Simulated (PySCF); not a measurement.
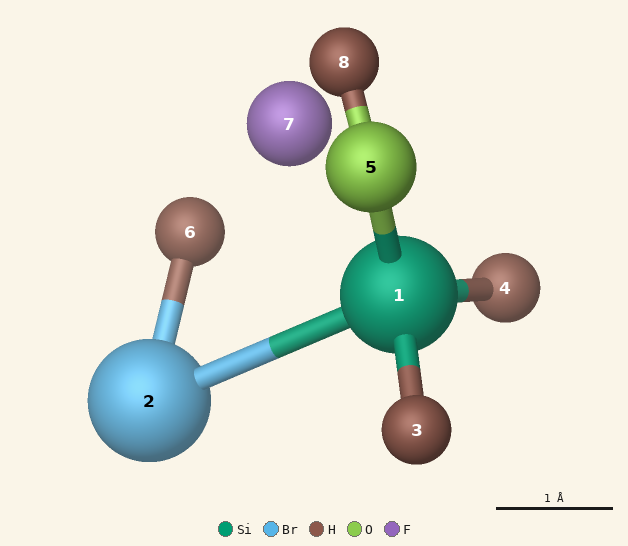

Source: calculation with PySCF.

Atoms carry their numbers in the input. Geometry: start.

What are the angles Br2–Si1–H3, Br2–Si1–H4, Br2–Si1–O5, H3–Si1–H4, H3–Si1–O5, H4–Si1–O5, Si1–Br2–H6, Si1–O5–H8?

```json
{"angle": "Br2–Si1–H3", "degrees": "92.4"}
{"angle": "Br2–Si1–H4", "degrees": "103.6"}
{"angle": "Br2–Si1–O5", "degrees": "114.1"}
{"angle": "H3–Si1–H4", "degrees": "114.7"}
{"angle": "H3–Si1–O5", "degrees": "98.8"}
{"angle": "H4–Si1–O5", "degrees": "127.8"}
{"angle": "Si1–Br2–H6", "degrees": "66.0"}
{"angle": "Si1–O5–H8", "degrees": "122.0"}
```

Cost: a run of the PBE0-D4/def2-SVP calculation behind this (8 atoms in its input) needed 1.7 min (wall time) on 4 threads of Arm Neoverse V1. The host was shared with other jobs.
